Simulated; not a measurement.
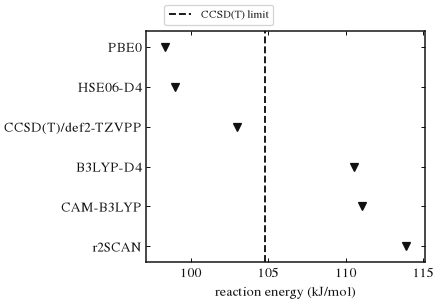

Electronic reaction energy of Si₂H₃SF (F[SiH]1[SiH2]S1) + H₂ ([H][H]) → Si₂H₄S ([SiH2]1[SiH2]S1) + HF (F) (SMILES in brackets) at several levels (functionals in def2-TZVPP unless a basis is named), isolated molecules at PBE0-D4 triple-zeta geometries, minima by their frequencies, no zero-point or thermal terms. The line is frozen-core CCSD(T) at the basis limit (MP2 extrapolated from triple and quadruple zeta, plus CCSD(T) less MP2 in a smaller set). No dispersion term is added to PBE0, CAM-B3LYP and r2SCAN. The distance of CCSD(T)/def2-TZVPP to the limit includes basis error.

### Which level comes closest to the line (CCSD(T) limit), and which misses most?

Closest CCSD(T)/def2-TZVPP (103.0 kJ/mol), against 104.8 kJ/mol; farthest r2SCAN (113.9 kJ/mol).

### What do zero-point energy and temperature add?

Zero-point change 11.1 kJ/mol; at 298.15 K and 1 bar the CCSD(T) limit plus thermal terms gives an enthalpy of reaction of 113.8 and a free energy of 109.0 kJ/mol (harmonic PBE0-D4 modes, ideal gas).
